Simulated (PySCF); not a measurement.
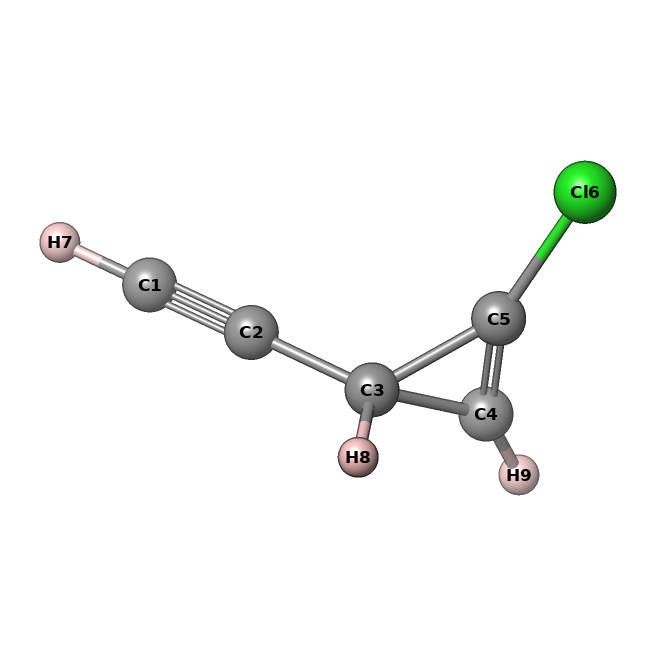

Depth is shown by fading: the farther an atom, the more it takes the colour of the background. Computed geometry: PBE0-D3(BJ)/def2-SVP optimisation. No frequency run is at hand to confirm it as a minimum.

**Which atoms or bonds are stereogenic?**

Centres: C3.

**What are the Cahn–Ingold–Prelog descriptors?**

C3: R (priorities C5 > C2 > C4 > H8).

**Write the isomeric SMILES.**

C#C[C@H]1C=C1Cl

Timing: the PBE0-D3(BJ)/def2-SVP geometry optimisation behind this (9 atoms in its input) took 29 s of wall time on one thread of Arm Neoverse V1, with a peak memory of 0.42 GiB. The host was shared with other jobs.
